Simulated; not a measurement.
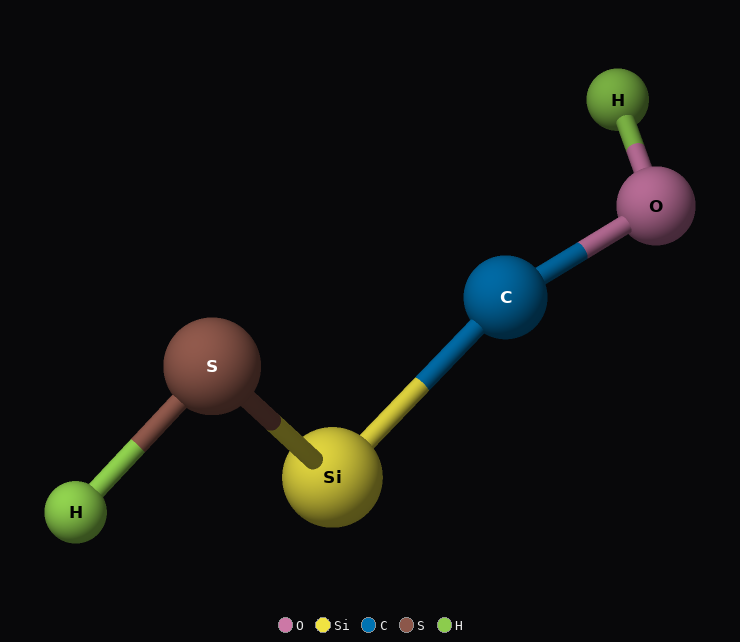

Computed geometry: PBE0-D4/def2-TZVP optimisation. No frequency run is at hand to confirm it as a minimum.

Which formula does it have?

Answer. CH2OSSi, 6 atoms: 1 carbon, 2 hydrogen, 1 oxygen, 1 sulfur and 1 silicon.

Give the symmetry (Schoenflies symbol).

Answer. C1.

How many sets of symmetry-equivalent atoms are there?

Answer. 6: 1 O, 1 Si, 1 C, 1 S, 1 H, 1 H.

Count the bonded pairs by element.

Answer. 1 C–Si, 1 O–H, 1 C–O, 1 S–Si, 1 S–H. Sticks follow a distance rule.

More results for the same structure follow; atom numbers are the same in all pictures, views and colours differ.

**Geometry**

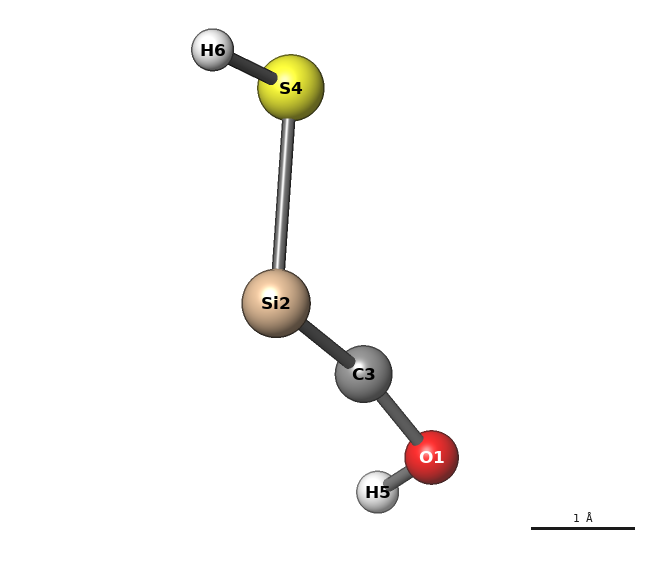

Numbered structure. No frequency run is at hand to confirm it as a minimum.

Estimate the angles C3–O1–H5, C3–Si2–S4, O1–C3–Si2, Si2–S4–H6.

```json
{"angle": "C3–O1–H5", "degrees": "112.2"}
{"angle": "C3–Si2–S4", "degrees": "100.3"}
{"angle": "O1–C3–Si2", "degrees": "162.3"}
{"angle": "Si2–S4–H6", "degrees": "92.8"}
```

**Charges**

The questions are on Mulliken charges. No frequency run is at hand to confirm it as a minimum. Level of theory: RKS PBE0-D4/def2-TZVP.

Which atom carries the highest charge (most positive or least negative)?

Answer. H5 (0.36 e).

And the lowest?

Answer. S4 (−0.30 e).

Give the Mulliken charges atom by atom.

```csv
atom,value (e)
O1,−0.27
Si2,0.04
C3,0.00
S4,−0.30
H5,0.36
H6,0.17
```

**Electronic properties**

No frequency run is at hand to confirm it as a minimum. Properties computed with RKS PBE0-D4/def2-TZVPP.

Computed properties:

- HOMO energy (Kohn–Sham orbital): −5.94 eV
- LUMO energy (Kohn–Sham orbital): −2.46 eV
- HOMO–LUMO gap: 3.48 eV

**Dipole moment**

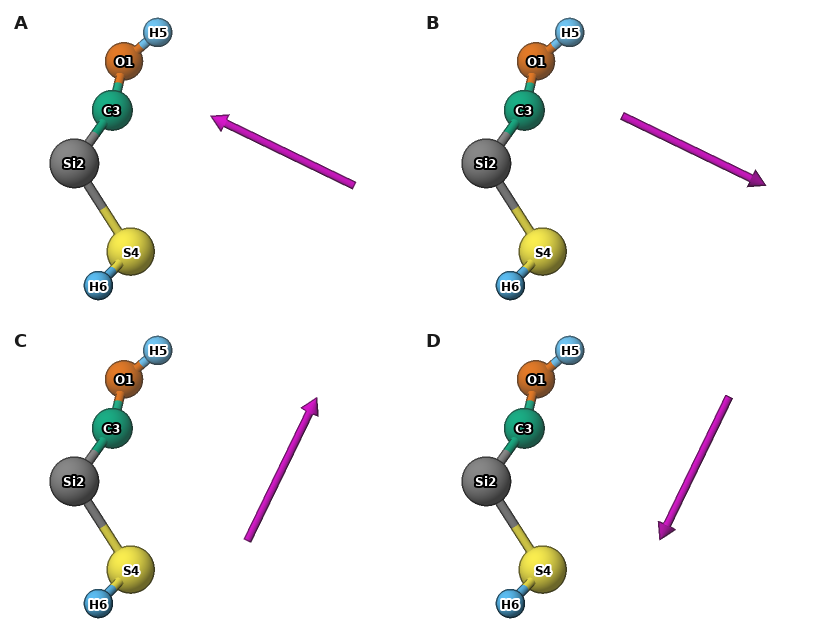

The same molecule four times, each with an arrow. No frequency run is at hand to confirm it as a minimum. Properties computed with RKS PBE0-D4/def2-TZVP.

Which arrow points along the dipole moment, from the negative to the positive end?

Answer. C. The dipole moment is 2.37 D; it points from the side of H6 to the side of H5 (the outermost atoms at the two ends).

Mulliken values depend strongly on the basis set and can even reverse the polarity of a bond.

Wall time of the runs with 6 atoms in the input: PBE0-D4/def2-TZVPP, 2.4 s; PBE0-D4/def2-TZVP, 44 s. They ran on 2 threads of Arm Neoverse V2. Launch command: `dft run in.yaml --threads 2 --pin off --events-out ev --progress --plain --max-ram 4352MiB`. This isn't a like-for-like benchmark. The hosts were shared with other jobs. The program was a development build.
